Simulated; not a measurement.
# Electrostatic potential of five layers of 1T-HfSSe

Five layers of 1T-HfSSe between vacuum on both sides (PBE-D3(BJ), 18 × 18 k-points in the plane). The curve is the electrostatic potential energy of an electron, averaged over planes parallel to the surface; zero is the valence edge.

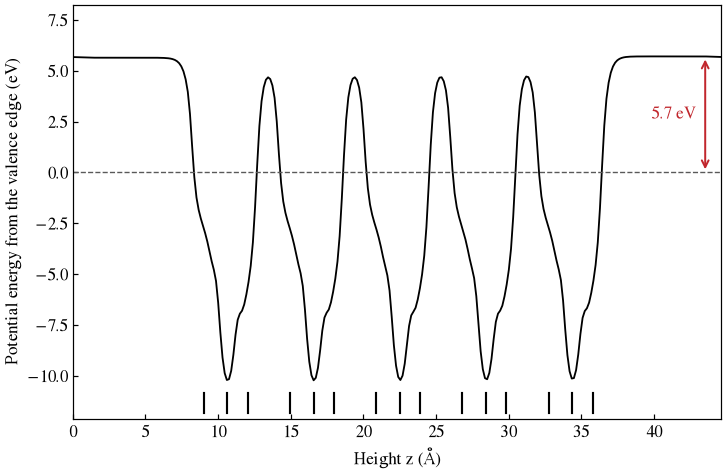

Away from the layers the potential is flat, and its height above the valence edge is the ionisation energy: 5.7 eV on the upper face and 5.6 eV on the lower one. The ticks at the foot mark the 15 atomic layers, 26.8 Å from the first to the last. Near the atoms the curve depends on how their cores are smoothed; only its flat parts count here. PBE puts the valence edge too high as a rule, so measured ionisation energies tend to be larger. The sheet is a model: the run doesn't tell whether it can be made.

Unless a measurement is named, the values are calculated.

Run time: 2.8 min on 4 threads of Intel Xeon Platinum 8488C (Sapphire Rapids), shared host (SCF, bands and DOS, PBE-D3(BJ), HfSeS, 15 atoms, k-mesh 18×18×1, cutoff 420 eV).
